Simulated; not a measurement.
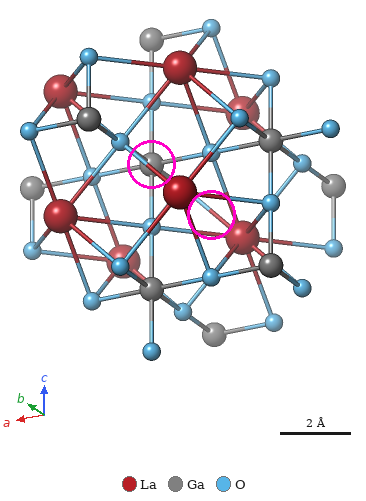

Perfect LaGaO$_{3}$. A ball-and-stick model of the atoms within 5.2 Å of one point, in a slice 5.0 Å thick across the line of sight, seen from a free direction.

Theory: DFT, PBEsol, PAW, plane waves. Settings: plane-wave cutoff 420 eV; k-point mesh 1 × 1 × 1; mesh shifted by (0.25, 0.25, 0.25); no spin polarisation. Fermi-Dirac smearing of 0.01 eV. A uniform background neutralises the charged cell. The axes drawn are those of the host's conventional cell.

A gallium atom is replaced by lithium and an extra gallium atom is put between the host's atoms (an interstitial), the two sites 2.7 Å apart at the ringed places, in charge state +1. The supercell has 40 sites, and the atoms are relaxed at the host's cell.

### Predict the relaxed surroundings of the defect.

In the host the Ga atom has 6 O at 1.93 Å; the Li atom ends with 3 O at 1.74 to 1.82 Å. The Ga atom starts at a place that has, in the undisturbed host, about 4 O at 1.93 to 1.94 Å, 2 La at 1.93 Å around it and ends with 4 O at 1.77 to 2.00 Å. Of the host's atoms, an oxygen atom moves furthest from its site, by 1.05 Å. The Li atom itself moves about 0.87 Å from where it was put, the exact value depending on how a shift of the host is counted. The Ga atom itself moves about 1.50 Å from where it was put, the exact value depending on how a shift of the host is counted.

The relaxed defect, seen from the same direction:

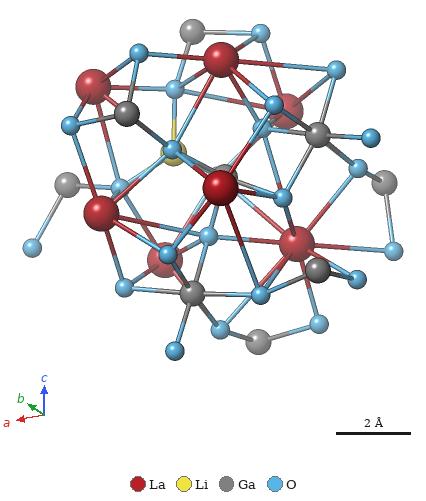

Limits of the set-up: the periodic images lie only 7.7 Å apart, so the values are limited by the cell's size; the cell is charged, on a uniform background, and energies carry no finite-size correction.

Cost: a run of the calculation behind this (41 atoms in its input, 3 SCF iterations) took 83 s of wall time on 8 threads of Intel Xeon Platinum 8259CL. The command was `dft run in.yaml --threads 8 --pin off --max-ram 13300MiB --runs-dir r --events-out ev --progress --plain`. The machine was shared, so the time is rough. The program was a development build.
